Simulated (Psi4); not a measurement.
# Run report: C$_{4}$H$_{6}$ (charge +1), single-point calculation (part 1 of 2)

C$_{4}$H$_{6}$, charge +1, multiplicity 2, computed with CCSD/cc-pVDZ, UHF (Psi4 1.11).

The geometry is that of the parent species in another charge or spin state. The geometry comes from this level: PBE0-D4/def2-TZVP.

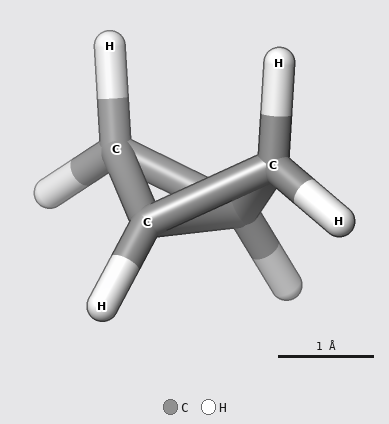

The input geometry (stick view, seen at a tilt). Bond lengths as drawn: C–C 1.48 to 1.49 Å and C–H 1.08 to 1.09 Å.

**Summary**

```json
{"quantity": "outcome", "value": "converged"}
{"quantity": "total energy", "value": "−155.134191 hartree"}
{"quantity": "SCF energy", "value": "−154.583077 hartree"}
{"quantity": "MP2 energy", "value": "−155.087664 hartree"}
{"quantity": "CCSD energy", "value": "−155.134191 hartree"}
{"quantity": "correlation energy", "value": "−0.551114 hartree"}
{"quantity": "basis functions", "value": "86"}
{"quantity": "T1 diagnostic", "value": "0.024"}
{"quantity": "⟨S²⟩", "value": "0.789"}
{"quantity": "hardware", "value": "1 thread of Intel Xeon (Granite Rapids), 64 GiB of memory available, shared host"}
{"quantity": "wall time", "value": "34 s"}
{"quantity": "peak memory", "value": "0.61 GiB"}
```

**Input file (input.in)**
```
memory 2200 MB

molecule geom {
  1 2
  C     -0.500360     0.926240    -0.506260
  C     -0.480080    -0.553570    -0.339790
  C      0.234320    -0.614330     0.965540
  C      0.762290     0.222750    -0.147350
  H     -0.581140     1.306650    -1.520300
  H     -0.999060     1.537560     0.247130
  H     -0.700790    -1.335320    -1.047900
  H     -0.206710    -0.123920     1.834450
  H      0.771970    -1.530770     1.190450
  H      1.699560     0.164700    -0.675970
  symmetry c1
}

set basis cc-pVDZ
set reference uhf
set puream true
set e_convergence 1e-09
set d_convergence 1e-08
set scf_type pk
set num_frozen_docc 4
set maxiter 100

e, wfn = energy('ccsd', return_wfn=True)
```

Launched with:
```bash
psi4 -n 1 input.in input.out
```

**Log**
```
Psi4 1.11 release

   => Loading Basis Set <=

    Name: CC-PVDZ
    Role: ORBITAL
    Keyword: BASIS

         ---------------------------------------------------------
                                   SCF
                              UHF Reference
                        1 Threads,   2098 MiB Core
         ---------------------------------------------------------

  ==> Geometry <==

    Molecular point group: c1
    Full point group: C1

    Geometry (in Angstrom), charge = 1, multiplicity = 2:

       Center              X                  Y                   Z               Mass
    ------------   -----------------  -----------------  -----------------  -----------------
         C           -0.503648686385     0.930086139443    -0.500593778437    12.000000000000
         C           -0.483368686385    -0.549723860557    -0.334123778437    12.000000000000
         C            0.231031313615    -0.610483860557     0.971206221563    12.000000000000
         C            0.759001313615     0.226596139443    -0.141683778437    12.000000000000
         H           -0.584428686385     1.310496139443    -1.514633778437     1.007825032230
         H           -1.002348686385     1.541406139443     0.252796221563     1.007825032230
         H           -0.704078686385    -1.331473860557    -1.042233778437     1.007825032230
         H           -0.209998686385    -0.120073860557     1.840116221563     1.007825032230
         H            0.768681313615    -1.526923860557     1.196116221563     1.007825032230
         H            1.696271313615     0.168546139443    -0.670303778437     1.007825032230

  Running in c1 symmetry.

  Rotational constants: A =      0.58640  B =      0.31406  C =      0.28408 [cm^-1]
  Rotational constants: A =  17579.89016  B =   9415.21536  C =   8516.46695 [MHz]
  Nuclear repulsion =  116.967317409874767

  Charge       = 1
  Multiplicity = 2
  Electrons    = 29
  Nalpha       = 15
  Nbeta        = 14

  ==> Algorithm <==

  SCF Algorithm Type is PK.
  DIIS enabled.
  MOM disabled.
  Fractional occupation disabled.
  Guess Type is SAD.
  Energy threshold   = 1.00e-09
  Density threshold  = 1.00e-08
  Integral threshold = 1.00e-12

  ==> Primary Basis <==

  Basis Set: CC-PVDZ
    Blend: CC-PVDZ
    Number of shells: 42
    Number of basis functions: 86
    Number of Cartesian functions: 90
    Spherical Harmonics?: true
    Max angular momentum: 2

  ==> Integral Setup <==

  Using in-core PK algorithm.
   Calculation information:
      Number of atoms:                  10
      Number of AO shells:              42
      Number of primitives:            118
      Number of atomic orbitals:        90
      Number of basis functions:        86

      Integral cutoff                 1.00e-12
      Number of threads:                 1

  Performing in-core PK
  Using 13998822 doubles for integral storage.
  We computed 408004 shell quartets total.
  Whereas there are 408156 unique shell quartets.

  ==> DiskJK: Disk-Based J/K Matrices <==

    J tasked:                  Yes
    K tasked:                  Yes
    wK tasked:                  No
    Memory [MiB]:             1573
    Schwarz Cutoff:          1E-12

  Minimum eigenvalue in the overlap matrix is 2.7385523302E-03.
  Reciprocal condition number of the overlap matrix is 4.3945368044E-04.
    Using symmetric orthogonalization.

  ==> Pre-Iterations <==

  SCF Guess: Superposition of Atomic Densities via on-the-fly atomic UHF (no occupation information).

   -------------------------
    Irrep   Nso     Nmo
   -------------------------
     A         86      86
   -------------------------
    Total      86      86
   -------------------------

  ==> Iterations <==

                        Total Energy        Delta E     RMS |[F,P]|

   @UHF iter SAD:  -154.88559324379091   -1.54886e+02   0.00000e+00
   @UHF iter   1:  -154.50648633666245    3.79107e-01   3.20356e-03 ADIIS/DIIS
   @UHF iter   2:  -154.56989430800081   -6.34080e-02   1.03347e-03 ADIIS/DIIS
   @UHF iter   3:  -154.57909723425922   -9.20293e-03   5.05522e-04 ADIIS/DIIS
   @UHF iter   4:  -154.58177689022736   -2.67966e-03   2.28708e-04 ADIIS/DIIS
   @UHF iter   5:  -154.58284023333235   -1.06334e-03   1.04446e-04 ADIIS/DIIS
   @UHF iter   6:  -154.58302631636559   -1.86083e-04   5.08270e-05 DIIS
   @UHF iter   7:  -154.58306716529955   -4.08489e-05   2.13910e-05 DIIS
   @UHF iter   8:  -154.58307527719506   -8.11190e-06   8.45453e-06 DIIS
   @UHF iter   9:  -154.58307651458392   -1.23739e-06   3.30316e-06 DIIS
   @UHF iter  10:  -154.58307670357345   -1.88990e-07   1.24347e-06 DIIS
   @UHF iter  11:  -154.58307673179414   -2.82207e-08   3.87245e-07 DIIS
   @UHF iter  12:  -154.58307673449437   -2.70023e-09   7.44378e-08 DIIS
   @UHF iter  13:  -154.58307673457261   -7.82450e-11   1.95151e-08 DIIS
   @UHF iter  14:  -154.58307673457699   -4.37694e-12   6.29913e-09 DIIS
  Energy and wave function converged.

  ==> Post-Iterations <==

   @Spin Contamination Metric:   3.946146241E-02
   @S^2 Expected:                7.500000000E-01
   @S^2 Observed:                7.894614624E-01
   @S   Expected:                5.000000000E-01
   @S   Observed:                5.000000000E-01

    Orbital Energies [Eh]
    ---------------------

    Alpha Occupied:

       1A    -11.557080     2A    -11.556251     3A    -11.492040
       4A    -11.491999     5A     -1.534262     6A     -1.190453
       7A     -1.084901     8A     -1.059353     9A     -0.959519
      10A     -0.857082    11A     -0.846412    12A     -0.759403
      13A     -0.741250    14A     -0.703983    15A     -0.681331

    Alpha Virtual:

      16A     -0.015388    17A     -0.011504    18A      0.017465
      19A      0.032115    20A      0.037267    21A      0.081599
      22A      0.098915    23A      0.111599    24A      0.149346
      25A      0.149362    26A      0.184503    27A      0.327159
      28A      0.363197    29A      0.408279    30A      0.408413
      31A      0.438249    32A      0.496422    33A      0.534419
      34A      0.536415    35A      0.542456    36A      0.576565
      37A      0.607731    38A      0.632503    39A      0.636051
      40A      0.670181    41A      0.680024    42A      0.680072
      43A      0.729463    44A      0.748990    45A      1.008210
      46A      1.035290    47A      1.051170    48A      1.073857
      49A      1.144187    50A      1.233764    51A      1.245330
      52A      1.257094    53A      1.296280    54A      1.374936
      55A      1.411881    56A      1.499839    57A      1.543990
      58A      1.573625    59A      1.602052    60A      1.639323
      61A      1.649976    62A      1.664289    63A      1.707844
      64A      1.714312    65A      1.736186    66A      1.807542
      67A      1.876782    68A      1.886514    69A      1.961654
      70A      1.994377    71A      1.998868    72A      2.077806
      73A      2.131037    74A      2.167135    75A      2.192541
      76A      2.214283    77A      2.290135    78A      2.327359
      79A      2.385644    80A      2.453956    81A      2.501468
      82A      2.660511    83A      2.729172    84A      2.760986
      85A      2.898024    86A      2.972020

    Beta Occupied:

       1A    -11.541469     2A    -11.541054     3A    -11.496604
       4A    -11.496559     5A     -1.489269     6A     -1.192011
       7A     -1.031158     8A     -1.017075     9A     -0.950285
      10A     -0.828795    11A     -0.816401    12A     -0.755481
      13A     -0.710532    14A     -0.705397

    Beta Virtual:

      15A     -0.247861    16A     -0.004167    17A      0.021445
      18A      0.037057    19A      0.039867    20A      0.058360
      21A      0.085729    22A      0.100391    23A      0.112082
      24A      0.160262    25A      0.161056    26A      0.189561
      27A      0.335994    28A      0.372131    29A      0.409144
      30A      0.453761    31A      0.481660    32A      0.512094
      33A      0.554217    34A      0.560826    35A      0.586124
      36A      0.605195    37A      0.606122    38A      0.637641
      39A      0.638688    40A      0.683513    41A      0.683757
      42A      0.687469    43A      0.734037    44A      0.767634
      45A      1.007196    46A      1.035951    47A      1.064399
      48A      1.079129    49A      1.160997    50A      1.234818
      51A      1.263265    52A      1.283381    53A      1.300694
      54A      1.394233    55A      1.431336    56A      1.506619
      57A      1.555080    58A      1.577601    59A      1.611976
      60A      1.652361    61A      1.653634    62A      1.672817
      63A      1.720479    64A      1.720639    65A      1.745721
      66A      1.823029    67A      1.881445    68A      1.906936
      69A      1.960861    70A      1.998229    71A      2.007133
      72A      2.088852    73A      2.136182    74A      2.171391
      75A      2.206769    76A      2.234658    77A      2.299766
      78A      2.330544    79A      2.391939    80A      2.458868
      81A      2.505242    82A      2.665929    83A      2.728926
      84A      2.770505    85A      2.905596    86A      2.978480

    Final Occupation by Irrep:
              A
    DOCC [    14 ]
    SOCC [     1 ]
    NA   [    15 ]
    NB   [    14 ]

  @UHF Final Energy:  -154.58307673457699

   => Energetics <=

    Nuclear Repulsion Energy =            116.9673174098747666
    One-Electron Energy =                -431.0133777901413623
    Two-Electron Energy =                 159.4629836456895760
    Total Energy =                       -154.5830767345769914

  UHF NO Occupations:
  HONO-2 :   13  A 1.9982775
  HONO-1 :   14  A 1.9865291
  HONO-0 :   15  A 1.0000000
  LUNO+0 :   16  A 0.0134709
  LUNO+1 :   17  A 0.0017225
  LUNO+2 :   18  A 0.0016003
  LUNO+3 :   19  A 0.0011873

Computation Completed

Properties will be evaluated at   0.000000,   0.000000,   0.000000 [a0]

Properties computed using the SCF density matrix

 Multipole Moments:

 ------------------------------------------------------------------------------------
     Multipole            Electronic (a.u.)      Nuclear  (a.u.)        Total (a.u.)
 ------------------------------------------------------------------------------------

 L = 1.  Multiply by 2.5417464519 to convert [e a0] to [Debye]
 Dipole X            :          0.1505749           -0.0336571            0.1169178
 Dipole Y            :         -0.1764259            0.0393520           -0.1370739
 Dipole Z            :         -0.2598269            0.0579894           -0.2018375
 Magnitude           :                                                    0.2705502

 ------------------------------------------------------------------------------------
```
